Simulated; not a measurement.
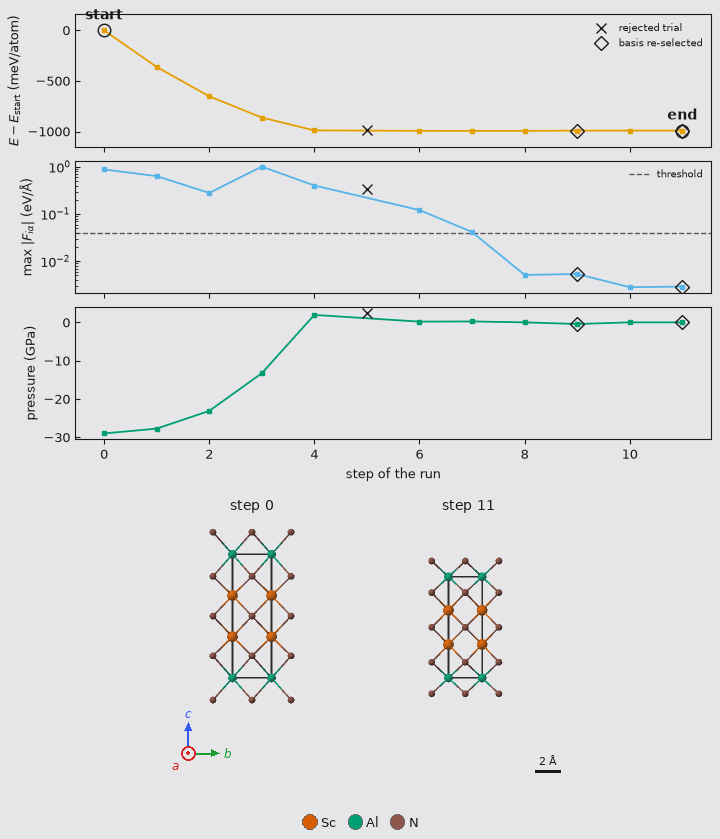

First and last geometry of a relaxation of a crystal of Sc2AlN3 (a generated structure, set up in P4/mmm) (coarse preliminary run), with the history of the run. The picture is a ball-and-stick view of the cell of the calculation, seen along the a axis.

These are results of an electronic-structure code, DFT PBE, scalar-relativistic, plane waves, PAW, not measurements.

Input file:
```yaml
crystal:
  lattice:
    - [3.1659763, 0.0, 0.0]
    - [0.0, 3.1659763, 0.0]
    - [0.0, 0.0, 10.02510732]
  atoms:
    - { symbol: Sc, position: [0.0, 0.0, 0.333442] }
    - { symbol: Sc, position: [0.0, 0.0, 0.666558] }
    - { symbol: Al, position: [0.0, 0.0, 0.0] }
    - { symbol: "N", position: [0.5, 0.5, 0.17872] }
    - { symbol: "N", position: [0.5, 0.5, 0.5] }
    - { symbol: "N", position: [0.5, 0.5, 0.82128] }
basis:
  ecutwfc: 420
kpoints:
  mp_grid: { grid: [6, 6, 2] }
hamiltonian:
  xc: pbe
scf:
  occupations: { method: gaussian, width: 0.1 }
  lower_state_search: "off"
output:
  forces: true
  stress: true
  eigenvalues: true
relax:
  adjacent_minimum: "off"
  f_tol: 0.04
  max_steps: 70
  cell: { stress_tol: 0.4 }
```

Launched with:
```bash
dft run input.yaml --threads 1 --pin off --max-ram 2560MiB --backend cpu --events-out ev --progress --plain --runs-dir out
```

What do the curves and the structures tell?

It converged. The largest moves relative to the cell, 0.19 Å, are those of N4 and N6. N6 goes along +c. By element the largest moves are N 0.19 Å, Sc 0.02 Å. Al stays in place. The volume changes by −39.5 %, with a = b 3.166 → 2.724 Å (−14.0 %), c 10.025 → 8.198 Å (−18.2 %). Some distances before and after: Sc1–Al3 3.343 → 2.715 Å, Sc1–Sc2 3.340 → 2.768 Å, Al3–N4 2.867 → 2.313 Å, Sc1–Sc1 3.166 → 2.724 Å. Among the angles between lasting bonds that change: Sc2–N6–Sc2 110.6° → 106.6°. The space group stays P4/mmm (No. 123). The energy falls by 991 meV per atom in 8 accepted moves (11 points after the start). The largest force component goes from 0.88 to 0.0029 eV/Å. Pressure: −28.98 GPa at the start and 0.03 GPa at the end. The line search rejected the trial step at point 5 of the run, counted from 0. The SCF was repeated twice at an unchanged geometry on a basis and grid sized afresh for the cell, which shifted the energy by 2.5 meV per atom at most. The run took 36 s on 1 thread of Arm Neoverse V2 (shared host), peak memory 0.38 GiB.

Limits of the set-up: without a dispersion correction the spacing of layers or molecules that only dispersion holds together is unreliable.
